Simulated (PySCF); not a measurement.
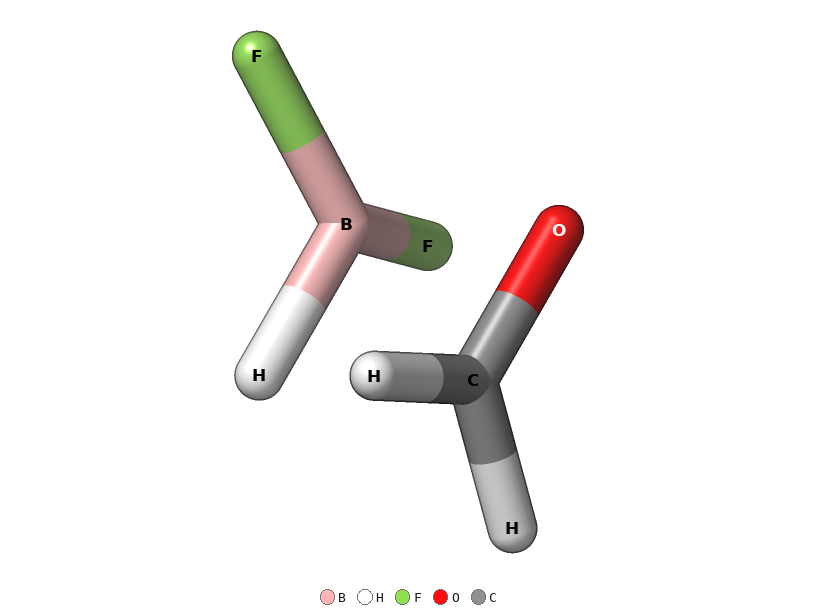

Computed geometry: PBE0-D4/def2-TZVP saddle-point search. Method: RKS PBE0-D4/def2-SVP, density fitting (PySCF 2.14.0).

**Estimate the dispersion correction.**

−9.3 kJ/mol.

The PBE0-D4/def2-SVP run behind this (8 atoms in its input) took 9.5 s (wall time) on 4 threads of Intel Xeon at 2.5 GHz. The host was shared, so the time is rough.
